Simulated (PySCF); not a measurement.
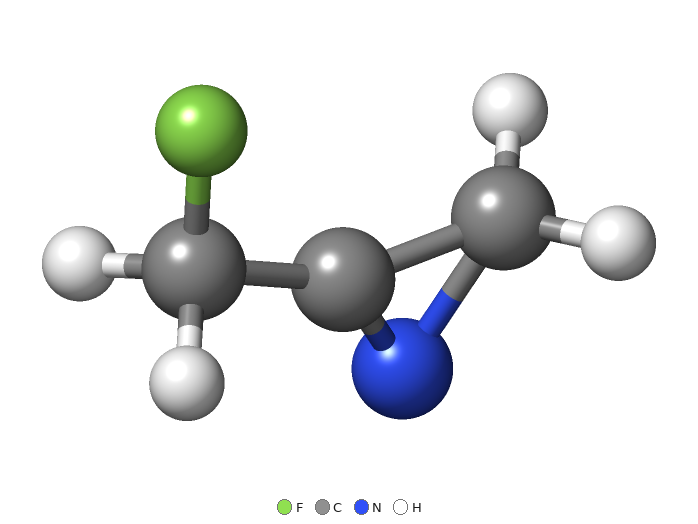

Simulated data, not a measurement (program: PySCF).

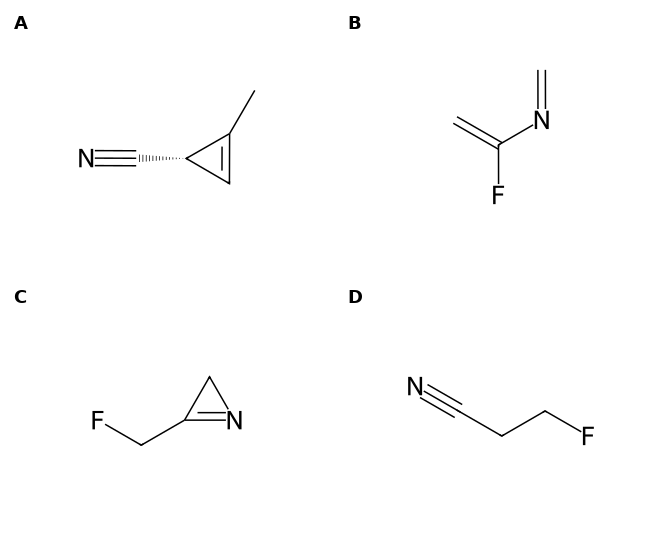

> Which structural formula matches the 3D model?

C, `FCC1=NC1`.

Timing: 4 timed runs behind this (inputs of 9 to 11 atoms) took 7.3 to 17 s of wall time each, on one thread (processor not recorded).
